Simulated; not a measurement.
This input was run:

```
crystal:
  lattice:
    - [0.0, 1.9628888914, 1.9628888914]
    - [1.9628888914, 0.0, 1.9628888914]
    - [1.9628888914, 1.9628888914, 0.0]
  atoms:
    - { symbol: Zn, position: [0.0, 0.0, 0.0] }
basis:
  ecutwfc: 600
  ecutrho_ratio: 5
kpoints:
  mp_grid: { grid: [18, 18, 18] }
  band_path:
    path:
      - [[0.0, 0.0, 0.0], [0.5, 0.0, 0.5], [0.625, 0.25, 0.625]]
      - [[0.375, 0.375, 0.75], [0.0, 0.0, 0.0], [0.5, 0.5, 0.5], [0.5, 0.25, 0.75], [0.5, 0.0, 0.5]]
    npoints: 10
hamiltonian:
  xc: pbe
scf:
  occupations: { method: gaussian, width: 0.05 }
  n_extra_bands: 20
output:
  forces: true
  stress: true
  eigenvalues: true
  populations: true
  dos: { projected: true, de: 0.02, nscf_kmesh: { grid: [27, 27, 27] } }
  bader: true
magnetization:
  noncollinear: true
  spin_orbit: true
checkpoint:
  read: start.run
  write: ck
  compress: false
  write_wavefunctions: false
  write_every: 100000
```

What does the calculation give for the electronic structure? The path is Γ–X–U|K–Γ–L–W–X.

A metal: 4 spinor bands cross the Fermi level along this path (the two partners of a degenerate pair count as two). Bands cross the Fermi level on X–U, K–Γ, Γ–L, L–W and W–X, and not on Γ–X. At X the nearest levels lie 0.95 eV below and 1.80 eV above the Fermi level.

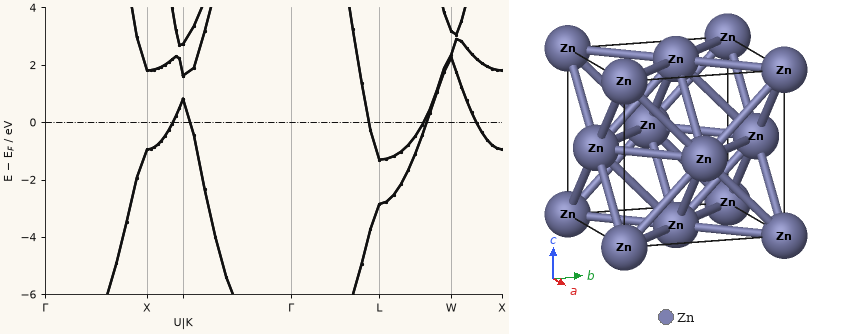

Band structure, beside the structure. Energies are counted from the Fermi level.

Cost: the PBE single point with spin-orbit coupling behind this needed 31 s on 4 threads (processor not recorded). The program was a development build.
